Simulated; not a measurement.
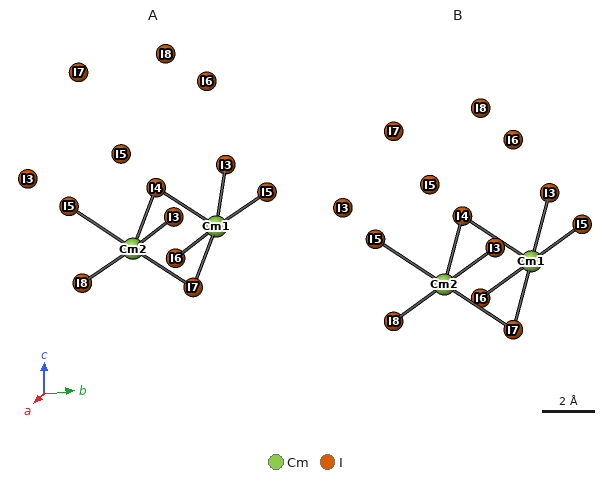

Two geometries of solid CmI3 (built on the BiI3 type) (coarse preliminary run), drawn at one scale. One is the start of a relaxation, the other its converged end. A ball-and-stick model of the atoms within 5.8 Å of the atom that moves most (axes of the conventional cell (3 times the calculation's cell)), seen slightly off an axis. Lengths and directions refer to the drawn axes.

Theory: DFT PBE, scalar-relativistic, plane waves, PAW. (plane-wave cutoff 420 eV; k-point mesh 4 × 4 × 4; occupations gaussian; smearing width 0.05 eV; collinear spin; cell relaxed at fixed volume; force threshold 0.04 eV/Å; at most 40 steps)

Q: Which of the two is the end point?

A: Structure A is the relaxed one. After 5 accepted moves (6 points after the start) the energy has fallen by 280 meV per atom. Largest force component: 1.1 eV/Å at the start, 0.02 eV/Å at the end. The pressure goes from −4.21 to −0.12 GPa. The SCF was repeated once at an unchanged geometry on a basis and grid sized afresh for the cell, which shifted the energy by 0.2 meV per atom at most. The largest moves relative to the cell, 0.50 Å, are those of I3, I4, I5, I6, I7 and I8. I4 goes along [3 3 −1]. Cm stays in place. The drawn cell changes at constant volume: a = b 8.344 → 7.993 Å (−4.2 %), c 23.020 → 25.086 Å (+9.0 %). Near-neighbour distances that change, for instance: Cm1–I3 3.442 → 3.107 Å. Bond angles that change, for instance: I3–Cm2–I8 179.9° → 169.8°, I3–Cm2–I7 91.1° → 98.3°, Cm1–I7–Cm2 88.8° → 95.9°. The space group stays R-3 (No. 148). The run may lie on a higher electronic state than the lowest, so the end point isn't shown to be the ground-state structure. Cost: 2.7 min on 4 threads of Arm Neoverse V1, with other jobs on the host, peak memory 1.9 GiB.
